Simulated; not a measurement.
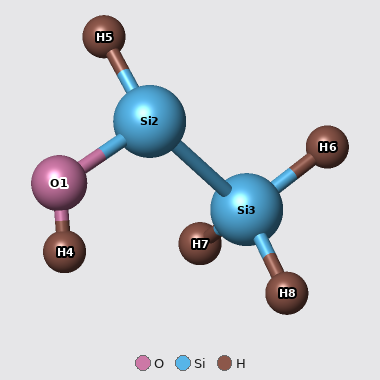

The system is H5OSi2, SMILES O[SiH][SiH3], spin multiplicity 2; the picture shows the grid point nearest to the relaxed geometry. 
- Two internal coordinates are moved rigidly from the geometry relaxed at PBE0-D4/def2-TZVP, all others fixed.
- Coordinates scanned: (1) bond Si3–H7; (2) torsion H4–O1–Si2–Si3.
- The scan uses a 5 × 5 grid.
- Points are written as (first, second).
- All energies are given in eV relative to the lowest grid point.
- Theory: UKS r2SCAN-D4/def2-TZVPP.

Its coordinates:

| atom | x (Å) | y (Å) | z (Å) |
| --- | --- | --- | --- |
| O | -0.9291 | 0.9384 | -1.7171 |
| Si | 0.0904 | 1.1340 | -0.4250 |
| Si | -0.5014 | -0.1232 | 1.4626 |
| H | -1.8059 | 0.5984 | -1.5303 |
| H | 1.4411 | 0.7945 | -0.9544 |
| H | 0.4508 | 0.2114 | 2.5557 |
| H | -0.4954 | -1.4871 | 1.2660 |
| H | -1.8725 | 0.2746 | 1.8868 |

Range: bond Si3–H7 from 1.223 to 2.162 Å; torsion H4–O1–Si2–Si3 from 92 to 380°.

> What will the energy surface look like?

The lowest grid point is at (1.604 Å, 380°). Some other grid points that lie below all their computed neighbours, which need not make them true minima: (1.604 Å, 236°) (0.026 eV higher). The highest grid point, (2.162 Å, 308°), lies 1.60 eV above the lowest.

```
torsion H4–O1–Si2–Si3 ↓, bond Si3–H7 →  1.223  1.378  1.604  1.869  2.162
                                   380   0.84   0.03   0.00   0.63   1.49
                                   308   0.95   0.14   0.10   0.73   1.60
                                   236   0.86   0.06   0.03   0.65   1.52
                                   164   0.88   0.08   0.05   0.68   1.55
                                    92   0.85   0.05   0.02   0.65   1.52
```

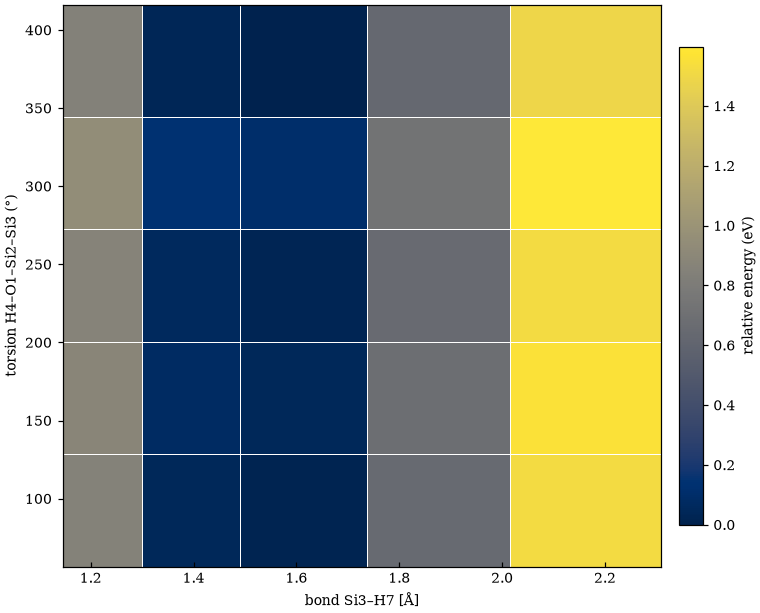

Drawn: one coloured cell a grid point.

Cost: 25 timed runs behind this (r2SCAN-D4/def2-TZVPP; inputs of 8 atoms) took 4.5 to 8.5 s of wall time each (median 6 s), on 4 threads (processor not recorded). The program was a development build.
